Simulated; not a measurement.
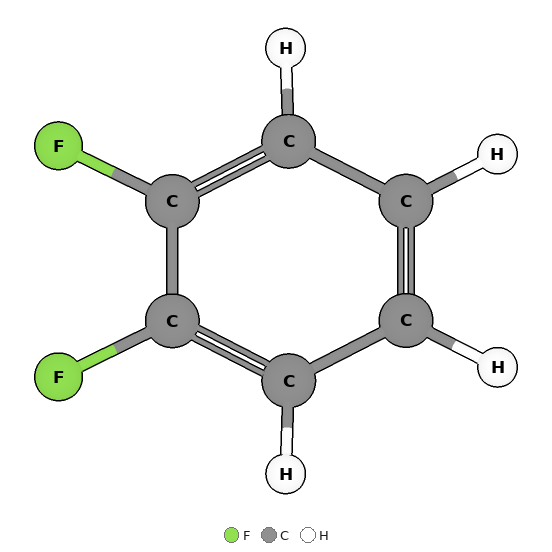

Sticks follow a distance rule. Harmonic vibrations computed with RKS PBE0-D4/def2-TZVP at a stationary point of the same level.

> How many imaginary frequencies does it have?

A minimum: no imaginary frequency, and the lowest mode lies at 190 cm⁻¹.

> How many vibrational modes are there, and where do they lie?

30 modes: 190, 289, 297, 446, 466, 557, 568, 583, 710, 768, 789, 861, 867, 941, 953, 1058, 1129, 1174, 1240, 1296, 1320, 1369, 1503, 1564, 1675, 1677, 3203, 3214, 3222, 3228 cm⁻¹.

Cost: the PBE0-D4/def2-TZVP vibrational analysis behind this needed 99 s (wall time) on one NVIDIA H100 GPU, with 2 threads of AMD EPYC 7R13. Shared host and GPU; development build.
